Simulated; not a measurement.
# Ba2SeO (ordered alloy on rocksalt lattice): optics runs under varied settings

Which of these optics inputs for Ba2SeO (ordered alloy on rocksalt lattice) end well? Each is run as it stands.

Program: an electronic-structure code. Level of theory: plane waves, PAW; the settings change from run to run, as each input shows. These are calculated values, not measurements.

**1. The system as given**

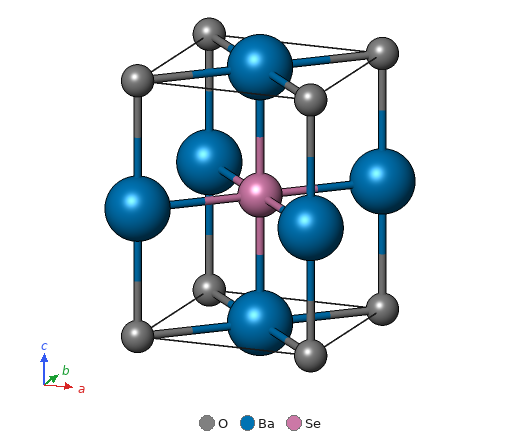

The starting structure, seen slightly off an axis (oxygen grey, barium blue, selenium pink). Atoms on the faces are drawn again on the opposite ones.

As a file:

```
CELL_PARAMETERS angstrom
4.40105 0.00000 0.00000
0.00000 4.40105 0.00000
0.00000 0.00000 6.23515
ATOMIC_POSITIONS crystal
O 0.00000 0.00000 0.00000
Ba 0.00000 0.00000 0.50000
Se 0.50000 0.50000 0.50000
Ba 0.50000 0.50000 0.00000
```

The cell was relaxed beforehand with r2SCAN; those runs aren't shown. No run includes spin-orbit coupling, which matters for Ba.

For scale, an earlier run with the standard settings (PBE, 4×4×4, gaussian width 0.1 eV, scissors 0 eV) gave ε∞ 5.36 (xx, yy), 5.31 (zz); tallest peak of ε₂: 7.0 at 6.50 eV.

**2. Try 1**

Contents of input.yaml:

```yaml
crystal:
  lattice:
    - [4.4010517901, 0.0, 0.0]
    - [0.0, 4.4010517901, 0.0]
    - [0.0, 0.0, 6.2351468622]
  atoms:
    - { symbol: O, position: [0.0, 0.0, 0.0] }
    - { symbol: Ba, position: [0.0, 0.0, 0.5] }
    - { symbol: Se, position: [0.5, 0.5, 0.5] }
    - { symbol: Ba, position: [0.5, 0.5, 0.0] }
kpoints:
  mp_grid: { grid: [6, 6, 4] }
hamiltonian:
  xc: pbesol
scf:
  occupations: { method: fixed }
output:
  optics:
    e_range: [12, 0]
    de: 0.05
    sigma: 0.15
    scissors: 0.3
    scheme: fermi_dirac
    bands: scf
```

On the command line:

```
dft run input.yaml --threads 4 --pin off --max-ram 3686MiB --backend cpu --events-out ev --progress --plain --runs-dir out
```

Log:

```text
Error: invalid value for `output.optics.e_range`: [12, 0] eV must be finite with min < max
```

Wall time 0.07 s (4 threads of AMD EPYC 9R45 (Zen 5), shared host); peak memory 0.11 GiB.

Diagnosis: The program refused the input. The photon range runs backwards. Cure: put the lower energy first.

**3. Try 2**

input.yaml: that of step 2 with these lines changed.

```diff
@@ -11,5 +11,5 @@
 kpoints:
-  mp_grid: { grid: [6, 6, 4] }
+  mp_grid: { grid: [4, 4, 4] }
 hamiltonian:
-  xc: pbesol
+  xc: lda
 scf:
@@ -18,7 +18,8 @@
   optics:
-    e_range: [12, 0]
-    de: 0.05
+    e_range: [2, 15]
+    de: 0.1
     sigma: 0.15
-    scissors: 0.3
-    scheme: fermi_dirac
-    bands: scf
+    scissors: 0.6
+    scheme: gaussian
+    bands: auto
+    eta: 0.1
```

On the command line:

```
dft run input.yaml --threads 4 --pin off --max-ram 3686MiB --backend cpu --events-out ev --progress --plain --runs-dir out
```

Log:

```text
Error: YAML parse error: error: line 25 column 5: unknown field `eta`, expected one of e_range, de, sigma, scheme, scissors, drude_damping, nscf_kmesh, kdotp_interpolation, bands, direct_gap_floor, off_mesh_gap_check, smearing_carriers
  --> <input>:25:5
   |
23 |     scheme: gaussian
24 |     bands: auto
25 |     eta: 0.1
   |     ^ unknown field `eta`, expected one of e_range, de, sigma, scheme, scissors, drude_damping, nscf_kmesh, kdotp_interpolation, bands, direct_gap_floor, off_mesh_gap_check, smearing_carriers
26 | checkpoint: { write: ck, compress: false, write_wavefunctions: false,…
   |
```

Run time: 0.02 s. Hardware: 4 threads of AMD EPYC 9R45 (Zen 5), shared host; peak memory 0.029 GiB.

Diagnosis: The program refused the input. Optics has no key eta. Cure: remove it; the width is sigma.

**4. Summary**

```tsv
try	settings	ended	fault	time
1	PBEsol, 6×6×4, fermi-dirac width 0.15 eV, scissors 0.3 eV	refused	the photon range runs backwards	0.07 s
2	LDA, 4×4×4, gaussian width 0.15 eV, scissors 0.6 eV	refused	optics has no key eta	0.02 s
```

In words: 2 refused. No run passed without a fault or warning, so no result is quoted.
